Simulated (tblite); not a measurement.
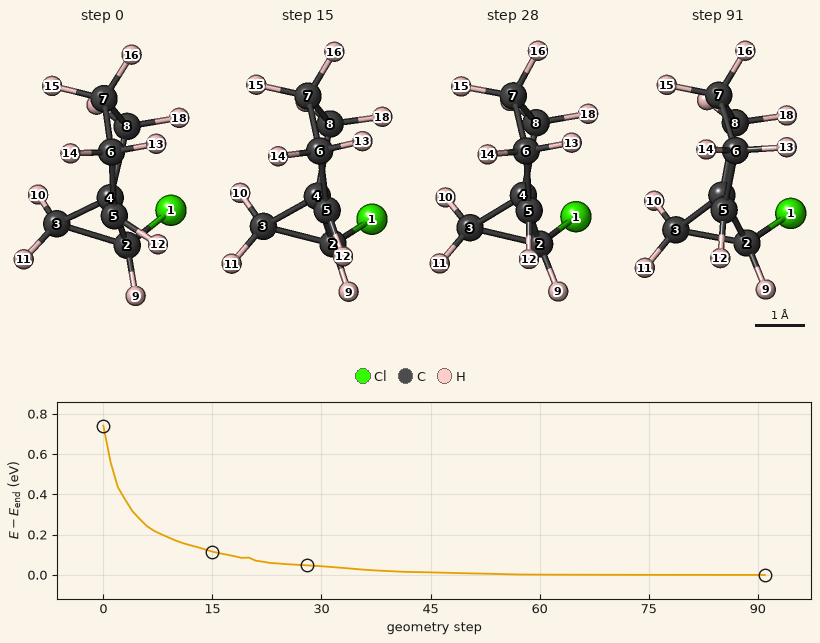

Frames of a relaxation of C₇H₁₀Cl (multiplicity 2), marked on the history of the run. Style: ball-and-stick. Shown from a free direction.

Theory: GFN2-xTB geometry optimisation, gas phase in tblite. 

Describe the path.

Over 91 geometry steps the energy falls by 0.741 eV. An H atom moves most after the best rigid fit: 1.12 Å. By element the largest moves are H 1.12 Å, C 0.19 Å, Cl 0.12 Å. Some distances before and after: C–C 1.530 → 1.489 Å, C–C 1.482 → 1.442 Å, C–H 1.115 → 1.079 Å, C–Cl 1.783 → 1.753 Å. Bond angles that change, for instance: C–C–H 111.5° → 124.3°, C–C–H 114.3° → 124.3°, Cl–C–H 118.6° → 111.2°. From step 0 to 15: an H atom moves most (0.48 Å), energy −0.626 eV. From step 15 to 28: an H atom moves most (0.39 Å), energy −0.068 eV. From step 28 to 91: H atoms move most (0.34 Å), energy −0.048 eV.

| step | E − E(0), eV |
| --- | --- |
| 0 | 0.0000 |
| 1 | -0.1823 |
| 2 | -0.3059 |
| 3 | -0.3672 |
| 4 | -0.4250 |
| 5 | -0.4639 |
| 6 | -0.4992 |
| 7 | -0.5230 |
| 8 | -0.5401 |
| 9 | -0.5559 |
| 10 | -0.5713 |
| 14 | -0.6148 |
| 19 | -0.6566 |
| 23 | -0.6823 |
| 27 | -0.6918 |
| 31 | -0.7009 |
| 36 | -0.7159 |
| 40 | -0.7237 |
| 44 | -0.7279 |
| 48 | -0.7316 |
| 53 | -0.7355 |
| 57 | -0.7391 |
| 61 | -0.7400 |
| 65 | -0.7404 |
| 70 | -0.7408 |
| 74 | -0.7410 |
| 78 | -0.7411 |
| 82 | -0.7412 |
| 87 | -0.7414 |
| 91 | -0.7415 |

The GFN2-xTB geometry optimisation behind this (18 atoms in its input) took 0.69 s on one thread of Arm Neoverse V1, with a peak memory of 0.18 GiB. The host was shared with other jobs.
